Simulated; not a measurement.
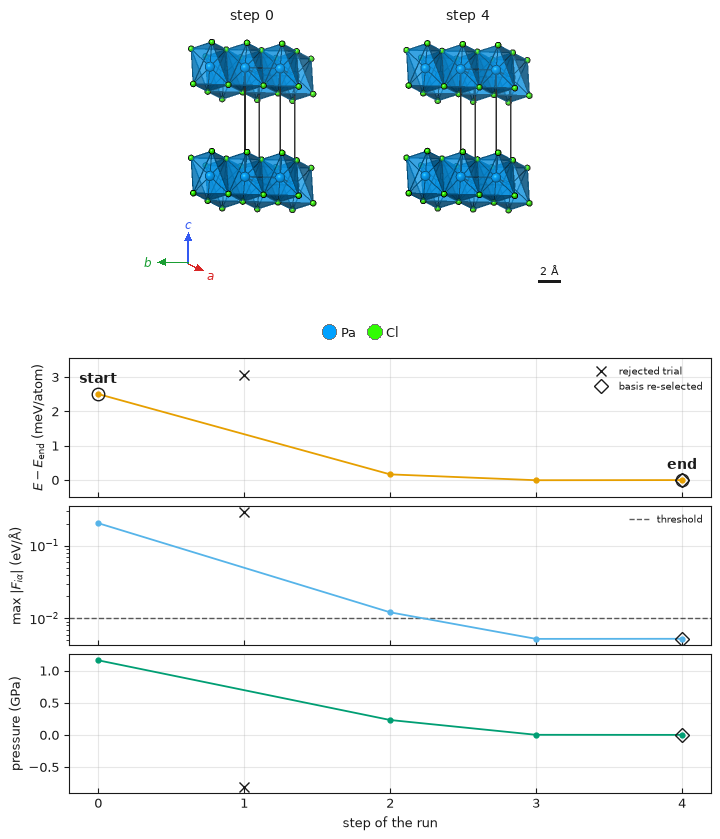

First and last geometry of a relaxation of solid PaCl2 (built on the CdI2 type), with the history of the run. Style: polyhedral. Shown: the cell of the calculation, repeated 1 × 2 × 1 with one cell outlined, from a free direction.

Case: volume × 0.980.

All numbers below come from DFT PBEsol, scalar-relativistic, plane waves, PAW. Settings: plane-wave cutoff 420 eV; k-point mesh 10 × 10 × 4; occupations gaussian; smearing width 0.05 eV; collinear spin; cell relaxed at fixed volume; force threshold 0.01 eV/Å; at most 40 steps.

**Read the history and describe the run.**

It converged. The energy falls by 2.5 meV per atom in 2 accepted moves (4 points after the start). The largest force component goes from 0.2 to 0.0053 eV/Å. Pressure: 1.16 GPa at the start and 0.00 GPa at the end. The line search rejected the trial step at point 1 of the run. At 1 point the geometry stayed and the basis and grid were re-selected for the new cell (energy shift of less than 0.05 meV per atom at most each time). The largest moves relative to the cell, 0.039 Å, are those of Cl atoms. Pa stays in place. The drawn cell changes at constant volume: a = b 3.350 → 3.373 Å (+0.7 %), c 10.651 → 10.506 Å (−1.4 %). Near-neighbour distances that change, for instance: Pa–Pa 3.350 → 3.373 Å, Cl–Pa 2.746 → 2.764 Å. The space group stays P-3m1 (No. 164). The program noted that the starting moments weren't kept. The run took of the order of 100 core-seconds on a shared host.

| step | E − E(0), meV/atom | largest force component, eV/Å | pressure, GPa | note |
| --- | --- | --- | --- | --- |
| 0 | 0.00 | 0.2032 | 1.16 |  |
| 1 | 0.57 | 0.2875 | -0.81 | rejected |
| 2 | -2.34 | 0.0121 | 0.23 |  |
| 3 | -2.51 | 0.0052 | 0.00 |  |
| 4 | -2.51 | 0.0053 | 0.00 | same geometry, new basis |
